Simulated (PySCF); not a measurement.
# BS (charge −1): what the fields show

```yaml
atoms:
  - { symbol: B, position_ang: [0.0000, 0.0000, -1.2660] }
  - { symbol: S, position_ang: [0.0000, 0.0000, 0.4360] }
```

Computed with PySCF 2.14.0, PBE0/aug-cc-pVDZ-DK/X2C, spin-free X2C-1e, Gaussian nucleus, at a bond length of 1.702 Å.

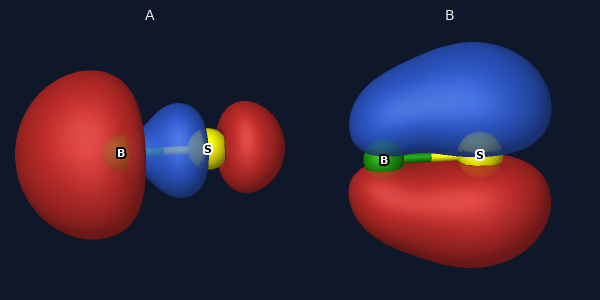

Figure 1. Two frontier orbitals, each drawn at the value that holds 80 % of its norm (blue and red are the two phases), in no order; of a degenerate pair one member is drawn.

> Label each orbital by symmetry, say whether it is occupied, and order them by energy.

Orbital B: π, occupied, −2.24 eV; mainly on S (85 %).
Orbital A: σ, occupied, −0.51 eV; mainly on B (90 %).

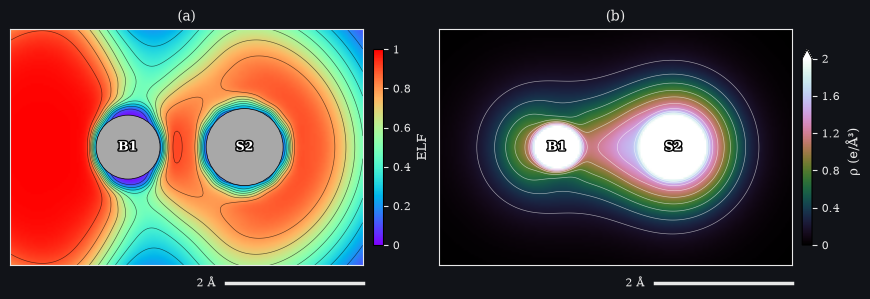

Figure 2. (a) electron localisation function; (b) total electron density on a plane that holds the molecular axis. Grey discs cover the atomic cores in the ELF map.

> Interpret the plot.

Atoms in the plane: B and S.
B–S (1.70 Å): ρ is about 1.4 e/Å³ halfway; the ELF peaks at about 0.90 between the atoms; localised, covalent bonding.
The ELF also peaks beside S2, away from the bonds: lone-pair regions.

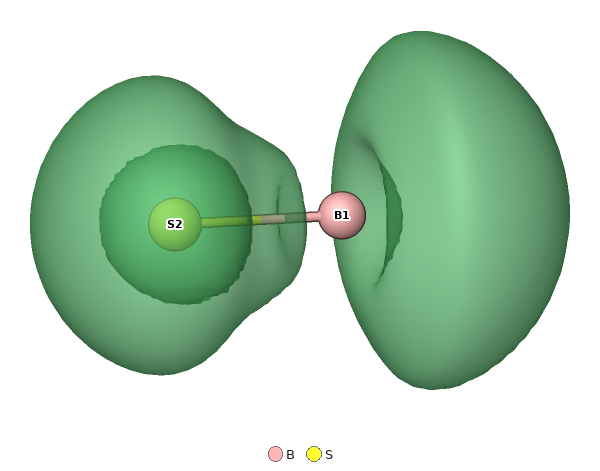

Figure 3. Isosurface of the electron localisation function at 0.75 (green), seen from one side. Core shells and regions of very low density are left out.

> Identify the bonds, lone pairs and shells in this picture.

The surface consists of one region on S in which the atom's valence shell and bonds are merged and one lobe on B, pointing away from the bonds (lone pairs).
